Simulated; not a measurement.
Geometry relaxation, with input and output: PtTe$_{2}$ (part 1 of 2)

- system: PtTe$_{2}$ (slab, 3 atoms in the cell)
- method: DFT PBE+D3(BJ), scalar-relativistic, plane waves, PAW, PAW set soft_1, no spin polarisation

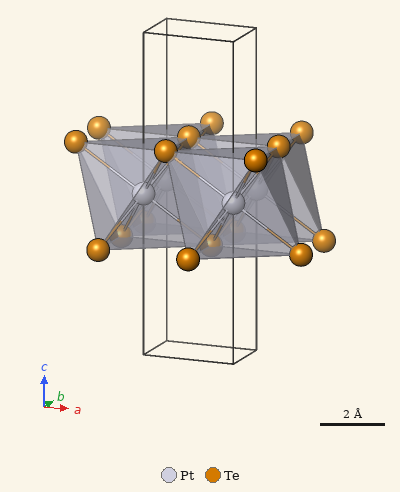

Figure 1. The input geometry (polyhedral view of the cell of the calculation, with the vacuum cut short, seen slightly off an axis; polyhedra are completed across the faces of the cell). An atom can appear more than once, as a periodic image.

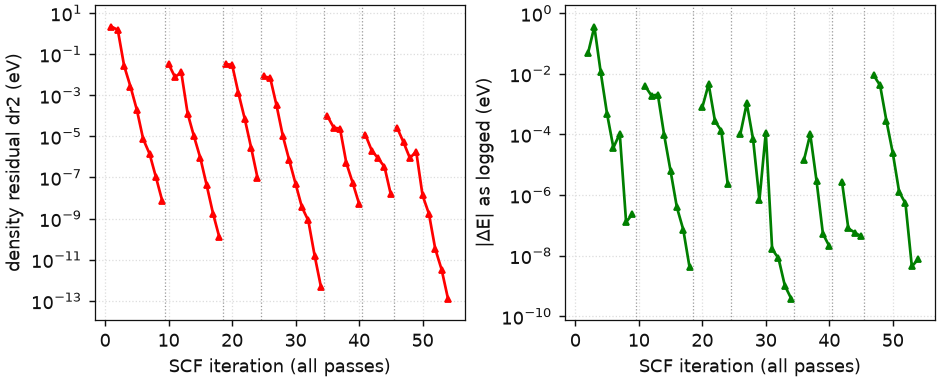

Figure 2. Convergence of the self-consistent field: density residual dr2 and size of the energy change against the SCF iteration. The dotted lines part the SCF passes of the relaxation: geometry steps, rejected trials and re-solves on a re-selected basis. The 7 passes take 5 to 10 iterations each, 54 in all.

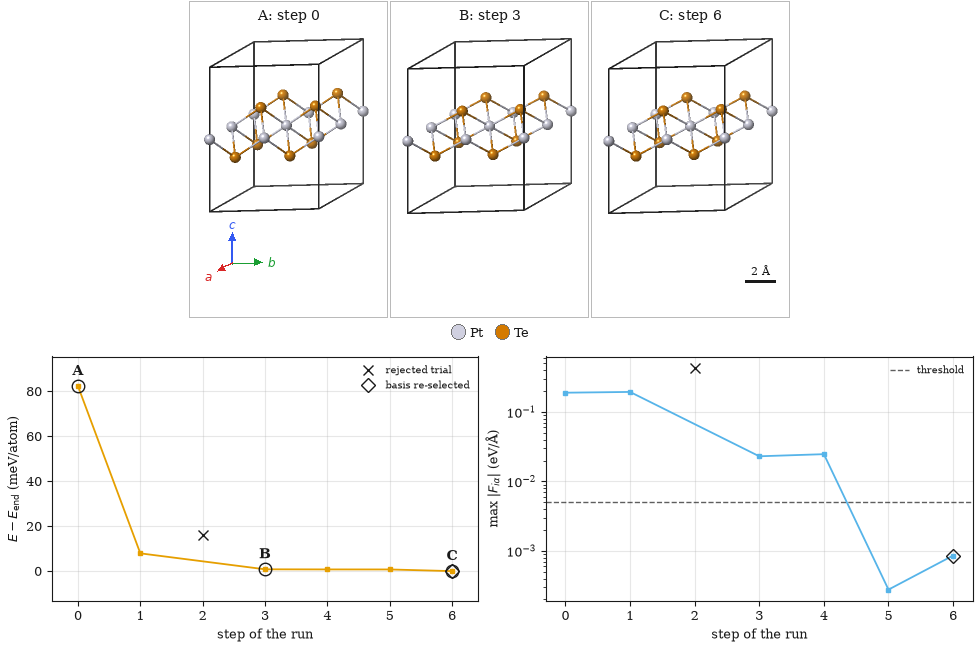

Figure 3. Frames of the relaxation (ball-and-stick view of the 2 × 2 repeat of the cell, with the vacuum cut short, seen slightly off an axis) above the curves, on which the letters mark them (the first geometry is step 0 here and step 1 in the log).

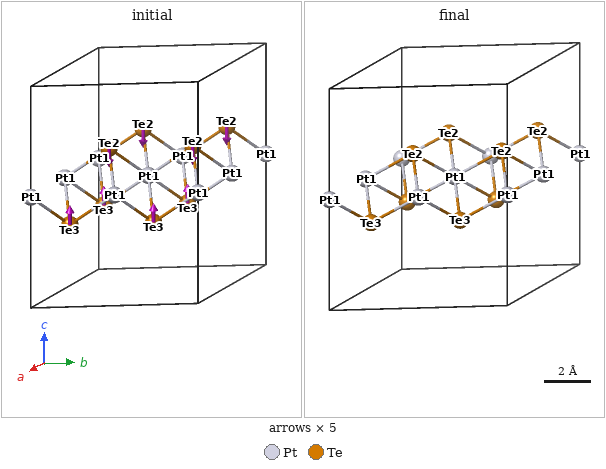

Figure 4. Before (left) and after (right) the relaxation, at one scale (ball-and-stick view of the 2 × 2 repeat of the cell, with the vacuum cut short, seen slightly off an axis). The pink arrows give the displacements (without the part carried along by the change of the cell), magnified 5 times. The largest moves relative to the cell, 0.18 Å, are those of Te2 and Te3. Pt stays in place. In the plane the drawn cell goes a 7.476 → 7.947 Å (+6.3 %), b 7.476 → 7.947 Å (+6.3 %). Among the contacts that change: Pt1–Te2 2.678 → 2.692 Å. Among the angles that change: Pt1–Te3–Pt1 88.5° → 95.1°, Te2–Pt1–Te3 91.5° → 84.9°, Te2–Pt1–Te2 88.5° → 95.1°. The energy falls by 81.6 meV per atom in 5 geometry steps. The largest force component goes from 0.19 to 0.00086 eV/Å. The line search rejected the trial step at point 2 (counted from 0) and went back. A last SCF at the same geometry on a re-selected plane-wave basis shifts the energy by −0.7 meV per atom. (Atoms are counted from 1 in the order of the input.)

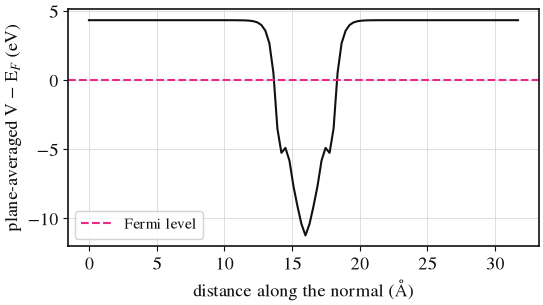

Figure 5. Plane average of the electrostatic potential energy of an electron across the cell, from the Fermi level. The vacuum level lies 4.33 eV above the Fermi level.

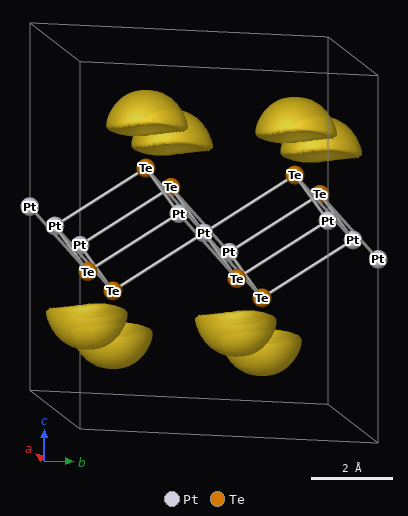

Figure 6. Isosurface of the electron localisation function at 0.75 (yellow), seen at an oblique angle. Only the valence region is drawn (cores and ρ < 0.01 e/Å³ removed). Sticks mark near contacts. Values along the shortest contacts: Te–Pt (2.69 Å): the ELF is about 0.55 at the midpoint. Core electrons are frozen (PAW), so the fields are smoothed inside the atomic spheres.

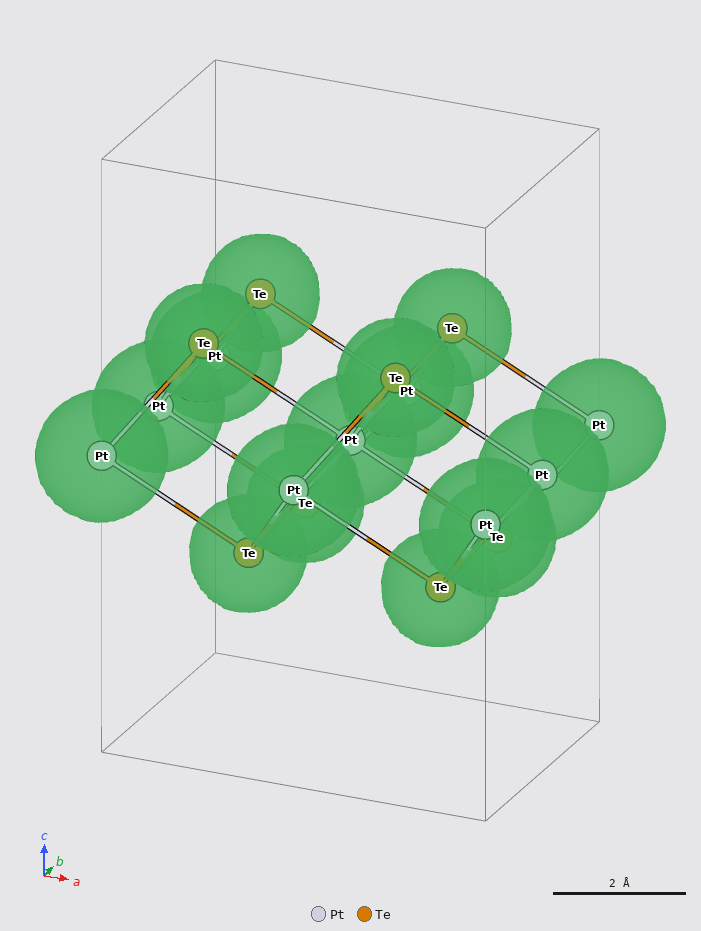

Figure 7. Isosurface of the valence pseudo-density at 0.8 e/Å³ (green), seen slightly off an axis. Sticks mark near contacts. At this value the density breaks into separate islands; it holds about 70 % of the electrons treated as valence (semicore included). It is pinched off along the Te–Pt (2.69 Å) contacts. On the grid the lowest density along these lines, outside the cores, is 0.49 e/Å³ (Te–Pt, 2.69 Å).

These pictures come from the run below.

The input
```yaml
crystal:
  lattice:
    - [3.73822656, 0.0, 0.0]
    - [-1.86911328, 3.2373991661, 0.0]
    - [0.0, 0.0, 32.0]
  atoms:
    - { symbol: Pt, position: [0.0, 0.0, 0.5] }
    - { symbol: Te, position: [0.3333333333, 0.6666666667, 0.5495409094] }
    - { symbol: Te, position: [0.6666666667, 0.3333333333, 0.4504590906] }
  periodic: [true, true, false]
basis:
  ecutwfc: 420
kpoints:
  mp_grid: { grid: [15, 15, 1] }
hamiltonian:
  xc: pbe
  pseudopotentials: { kind: paw, paw: { folder: soft_1 } }
  dispersion: d3bj
scf:
  occupations: { method: gaussian, width: 0.1 }
output:
  forces: true
  stress: true
  eigenvalues: true
  write_density: true
  write_potential: true
  elf: true
  volumetric_format: npy
relax:
  adjacent_minimum: "off"
  f_tol: 0.005
  max_steps: 80
  cell: { stress_2d_tol: 0.02 }
```

Launch command:
```bash
dft run input.yaml --threads 2 --pin off --max-ram 6144MiB --backend cpu --events-out ev --progress --plain --runs-dir out
```

Output
```
Engine: dft, aarch64-unknown-linux-gnu
Pseudopotentials: kind: paw
Pseudopotential: Pt, paw, valence charge 18, recommended cutoff 420 eV (normal), [file]
Pseudopotential: Te, paw, valence charge 16, recommended cutoff 420 eV (normal), [file]
Functional definition: PBE
  parameter kappa = 0.804
  parameter beta = 0.06672455060314922
  exchange = pbe_x(kappa = kappa, mu = beta*pi^2/3)
  correlation = pbe_c(beta = beta)
Crystal: 3 atoms, lattice volume = 387.268 Å³
Basis set: ecut = 420 eV, 7607 PW (Γ), exchange–correlation on 50×50×432 points (8 copies of the dense FFT grid, shifted against one another)
Bands: 30, of which v1, the nominal top of the filled ones, is band 25 counted from 1 (24 counted from 0)
Symmetry: 12 space group operations
Space group: P-3m1 (ITA 164), of the structure as read, at distance tolerance 7.3e-5 Å
k-points: 27 of 225
Non-local potential: Pt, projectors of the file, l = 0: 3, l = 1: 2, l = 2: 2, l = 3: 1
Non-local potential: Te, projectors of the file, l = 0: 2, l = 1: 2, l = 2: 2, l = 3: 1
PAW form: soft (Blöchl's): semilocal exchange-correlation on the pseudo side does not see the compensation charge
PAW one-centre angular grid: Pt, 590 points (default); XC on 64 Gauss nodes
PAW one-centre angular grid: Te, 590 points (default); XC on 64 Gauss nodes
Initial density: superposition of atomic densities (neutral atoms: chi_scale 0, normalization atom)
Initial wavefunctions: pseudopotential atomic-orbital guess
Functional: x = pbe(κ = 0.804, μ = 0.2195149727645171), c = pbe(β = 0.06672455060314922)
SCF iter   1: F=—  HF=-26487.103088 eV  |F-HF|=—  |Δ(HF+E_count)|=         —  Δρ=2.53e-2  dr2=2.19e0  ethr=3.10e-3  ⟨swp⟩=15.6  Hψ=5937  notcnv=0
preconditioner: auto → LDOS  [metal: Δε(μ)=0.060 eV  Ē_g=8.393 eV  σ=0.100 eV  W_gap=0.31  n_scr=18 (ndim 8)  ℏωp=8.9 eV  f_vac=0.768  D(μ)=1.13/eV (n_scr^D=6)  β→1.0]
SCF iter   2: F=—  HF=-26487.055619 eV  |F-HF|=—  |Δ(HF+E_count)|=   4.75e-2  Δρ=1.80e-2  dr2=1.51e0  ethr=3.10e-3  ⟨swp⟩=4.0  Hψ=2230  notcnv=0  defer=17
SCF iter   3: F=—  HF=-26486.693443 eV  |F-HF|=—  |Δ(HF+E_count)|=   3.62e-1  Δρ=2.22e-3  dr2=2.67e-2  ethr=3.02e-3  ⟨swp⟩=3.1  Hψ=2017  notcnv=0  defer=17
SCF iter   4: F=—  HF=-26486.682115 eV  |F-HF|=—  |Δ(HF+E_count)|=   1.13e-2  Δρ=7.12e-4  dr2=2.64e-3  ethr=5.35e-5  ⟨swp⟩=4.5  Hψ=2507  notcnv=0  defer=14
SCF iter   5: F=—  HF=-26486.681639 eV  |F-HF|=—  |Δ(HF+E_count)|=   4.76e-4  Δρ=2.03e-4  dr2=1.95e-4  ethr=5.29e-6  ⟨swp⟩=3.0  Hψ=1583  notcnv=0  defer=14
SCF iter   6: F=—  HF=-26486.681676 eV  |F-HF|=—  |Δ(HF+E_count)|=   3.65e-5  Δρ=4.03e-5  dr2=7.34e-6  ethr=3.90e-7  ⟨swp⟩=3.2  Hψ=1671  notcnv=0  defer=14
SCF iter   7: F=—  HF=-26486.681782 eV  |F-HF|=—  |Δ(HF+E_count)|=   1.06e-4  Δρ=1.50e-5  dr2=1.43e-6  ethr=1.47e-8  ⟨swp⟩=4.2  Hψ=1939  notcnv=0  defer=14
SCF iter   8: F=—  HF=-26486.681782 eV  |F-HF|=—  |Δ(HF+E_count)|=   1.28e-7  Δρ=4.40e-6  dr2=1.06e-7  ethr=2.87e-9  ⟨swp⟩=2.7  Hψ=1501  notcnv=0  defer=14
SCF iter   9: F=-26486.681782 eV  HF=-26486.681782 eV  |F-HF|=2.93e-9  |Δ(HF+E_count)|=   2.33e-7  Δρ=1.27e-6  dr2=7.29e-9  ethr=2.00e-10  ⟨swp⟩=25.2  Hψ=8746  notcnv=0
SCF 1 converged in 9 iterations: F = -26486.681782 eV  dr2 = 7.29e-9
  greatest PAW one-centre occupation: 1.000 electrons in one spin orbital (limit 2), on the Pt atom at site 0 (counted from 0), in its partial waves of l = 0
relax step   1: F+E_penalty+E_count = -26486.68178216 eV  Δ(F+E_penalty+E_count) = +0.000e0 eV  max|allowed force component| = 1.896e-1 eV/Å  Δτ_max = 0.0000 Å  P = +3.221 N/m  Ω = 387.268 Å³  fix = [c, alpha, beta]  reactions: c +0.000 N/m  (9 SCF iters, dr2 threshold 1.00e-7 eV, accepted)
Crystal: 3 atoms, lattice volume = 423.773 Å³
Basis set: ecut = 420 eV, 8411 PW (Γ), exchange–correlation on 50×50×432 points (8 copies of the dense FFT grid, shifted against one another)
Initial density: handed on by an earlier stage of this run
Initial wavefunctions: those handed on with the density
iter 1 solved again at ethr=6.58e-5 eV; its pass at ethr=3.10e-3 eV (dr2=3.29e-2 eV) is discarded
SCF iter   1: F=—  HF=-26486.908977 eV  |F-HF|=—  |Δ(HF+E_count)|=         —  Δρ=3.81e-3  dr2=3.30e-2  ethr=6.58e-5  ⟨swp⟩=3.0  Hψ=6931  notcnv=0
preconditioner: auto → Resta (q_TF=auto, 1.911 Å⁻¹)  ε∞=2.0  [insulator: Δε(μ)=0.511 eV  Ē_g=8.440 eV  σ=0.100 eV  W_gap=1.00  n_scr=48 (ndim 8)  ℏωp=8.5 eV  f_vac=0.784  D(μ)=0.00/eV (n_scr^D=0)  ε∞_Penn≈2.0  vacuum switching on, ρ_ref=5.2e-3 e/Å³]
SCF iter   2: F=—  HF=-26486.905087 eV  |F-HF|=—  |Δ(HF+E_count)|=   3.89e-3  Δρ=1.99e-3  dr2=7.73e-3  ethr=6.58e-5  ⟨swp⟩=2.7  Hψ=1267  notcnv=0
SCF iter   3: F=—  HF=-26486.907001 eV  |F-HF|=—  |Δ(HF+E_count)|=   1.91e-3  Δρ=1.26e-3  dr2=1.28e-2  ethr=1.55e-5  ⟨swp⟩=2.9  Hψ=1655  notcnv=0
SCF iter   4: F=—  HF=-26486.904946 eV  |F-HF|=—  |Δ(HF+E_count)|=   2.05e-3  Δρ=1.96e-4  dr2=1.29e-4  ethr=1.55e-5  ⟨swp⟩=2.7  Hψ=1196  notcnv=0
SCF iter   5: F=—  HF=-26486.905040 eV  |F-HF|=—  |Δ(HF+E_count)|=   9.37e-5  Δρ=5.44e-5  dr2=9.99e-6  ethr=2.58e-7  ⟨swp⟩=3.5  Hψ=1647  notcnv=0
SCF iter   6: F=—  HF=-26486.905046 eV  |F-HF|=—  |Δ(HF+E_count)|=   6.27e-6  Δρ=1.14e-5  dr2=8.85e-7  ethr=2.00e-8  ⟨swp⟩=3.1  Hψ=1503  notcnv=0
iter 7 did not close the SCF: its close was put off until two iterations running show no level that it waits for move by more than its bar (scf_convergence_deferred on its scf_iter line)
SCF iter   7: F=-26486.905047 eV  HF=-26486.905047 eV  |F-HF|=6.42e-8  |Δ(HF+E_count)|=   3.91e-7  Δρ=2.93e-6  dr2=4.16e-8  ethr=6.00e-10  ⟨swp⟩=23.7  Hψ=9101  notcnv=0
iter 8 did not close the SCF: its close was put off until two iterations running show no level that it waits for move by more than its bar (scf_convergence_deferred on its scf_iter line)
SCF iter   8: F=-26486.905047 eV  HF=-26486.905047 eV  |F-HF|=3.61e-9  |Δ(HF+E_count)|=   7.23e-8  Δρ=6.29e-7  dr2=1.76e-9  ethr=8.33e-11  ⟨swp⟩=10.9  Hψ=6222  notcnv=0
SCF iter   9: F=-26486.905047 eV  HF=-26486.905047 eV  |F-HF|=1.75e-10  |Δ(HF+E_count)|=   4.06e-9  Δρ=1.51e-7  dr2=1.21e-10  ethr=3.51e-12  ⟨swp⟩=9.3  Hψ=5867  notcnv=0
SCF 2 converged in 9 iterations: F = -26486.905047 eV  dr2 = 1.21e-10
relax step   2: F+E_penalty+E_count = -26486.90504680 eV  Δ(F+E_penalty+E_count) = -2.233e-1 eV  max|allowed force component| = 1.945e-1 eV/Å  Δτ_max = 0.1601 Å  P = +1.929 N/m  Ω = 423.773 Å³  energy of the carried Pulay correction = -1.899e-3 eV  fix = [c, alpha, beta]  reactions: c +0.000 N/m  (9 SCF iters, dr2 threshold 3.00e-7 eV, accepted)
Crystal: 3 atoms, lattice volume = 454.586 Å³
Basis set: ecut = 420 eV, 8879 PW (Γ), exchange–correlation on 50×50×432 points (8 copies of the dense FFT grid, shifted against one another)
iter 1 solved again at ethr=6.29e-5 eV; its pass at ethr=3.10e-3 eV (dr2=3.14e-2 eV) is discarded
SCF iter   1: F=—  HF=-26486.883458 eV  |F-HF|=—  |Δ(HF+E_count)|=         —  Δρ=2.28e-3  dr2=3.22e-2  ethr=6.29e-5  ⟨swp⟩=3.0  Hψ=6294  notcnv=0
preconditioner: auto → Resta (q_TF=auto, 1.889 Å⁻¹)  ε∞=2.0  [insulator: Δε(μ)=0.730 eV  Ē_g=8.113 eV  σ=0.100 eV  W_gap=1.00  n_scr=60 (ndim 8)  ℏωp=8.2 eV  f_vac=0.785  D(μ)=0.00/eV (n_scr^D=0)  ε∞_Penn≈2.0  vacuum switching on, ρ_ref=4.8e-3 e/Å³]
SCF iter   2: F=—  HF=-26486.884240 eV  |F-HF|=—  |Δ(HF+E_count)|=   7.82e-4  Δρ=1.90e-3  dr2=3.08e-2  ethr=6.29e-5  ⟨swp⟩=3.0  Hψ=1375  notcnv=0
SCF iter   3: F=—  HF=-26486.879656 eV  |F-HF|=—  |Δ(HF+E_count)|=   4.58e-3  Δρ=6.95e-4  dr2=1.26e-3  ethr=6.15e-5  ⟨swp⟩=2.4  Hψ=1101  notcnv=0
SCF iter   4: F=—  HF=-26486.879930 eV  |F-HF|=—  |Δ(HF+E_count)|=   2.73e-4  Δρ=1.02e-4  dr2=6.99e-5  ethr=2.52e-6  ⟨swp⟩=3.4  Hψ=1725  notcnv=0  defer=1
SCF iter   5: F=—  HF=-26486.880062 eV  |F-HF|=—  |Δ(HF+E_count)|=   1.32e-4  Δρ=2.76e-5  dr2=2.81e-6  ethr=1.40e-7  ⟨swp⟩=3.0  Hψ=1556  notcnv=0  defer=1
SCF iter   6: F=-26486.880064 eV  HF=-26486.880064 eV  |F-HF|=8.61e-8  |Δ(HF+E_count)|=   2.33e-6  Δρ=4.17e-6  dr2=9.79e-8  ethr=6.00e-10  ⟨swp⟩=25.3  Hψ=9572  notcnv=0
SCF 3 converged in 6 iterations: F = -26486.880064 eV  dr2 = 9.79e-8
relax step   3: F+E_penalty+E_count = -26486.88006393 eV  Δ(F+E_penalty+E_count) = +2.498e-2 eV  max|allowed force component| = 4.357e-1 eV/Å  Δτ_max = 0.0132 Å  P = -2.560 N/m  Ω = 454.586 Å³  energy of the carried Pulay correction = -3.375e-3 eV  fix = [c, alpha, beta]  (6 SCF iters, dr2 threshold 3.00e-7 eV, rejected (line search))
Crystal: 3 atoms, lattice volume = 438.623 Å³
Basis set: ecut = 420 eV, 8651 PW (Γ), exchange–correlation on 50×50×432 points (8 copies of the dense FFT grid, shifted against one another)
iter 1 solved again at ethr=1.67e-5 eV; its pass at ethr=3.10e-3 eV (dr2=8.33e-3 eV) is discarded
```
